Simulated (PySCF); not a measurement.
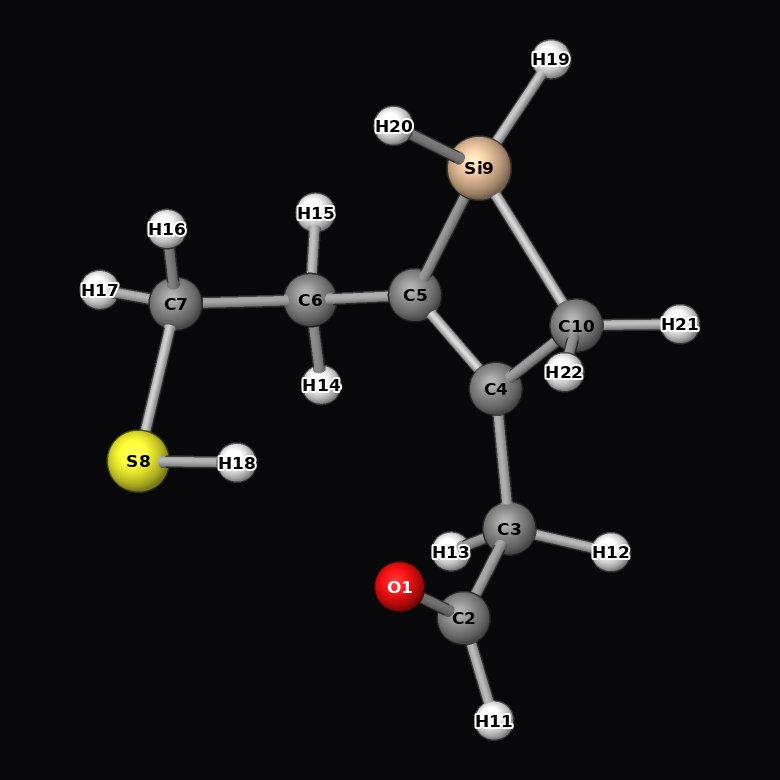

The questions are on isotropic NMR shieldings of the C atoms. The geometry was computed by an optimisation with GFN2-xTB. No frequency run is at hand to confirm it as a minimum. Level of theory: GIAO PBE0/pcSseg-1 NMR shielding, non-relativistic, gas phase (PySCF 2.14.0).

List the isotropic NMR shieldings of the C atoms.

| atom | σ (ppm) |
| --- | --- |
| C2 | −19.6 |
| C3 | 135.0 |
| C4 | 25.7 |
| C5 | 33.2 |
| C6 | 147.8 |
| C7 | 156.4 |
| C10 | 168.4 |

The geometry is semi-empirical. Around Si such bond lengths and angles can be off by a tenth of an ångström or more and by several degrees, and values that hang on the shape move with them.

The PBE0/pcSseg-1 NMR shielding run behind this (22 atoms in its input) took 2 min (wall time) on one thread of Arm Neoverse N1, with a peak memory of 1.1 GiB. The host was shared, so the time is rough.
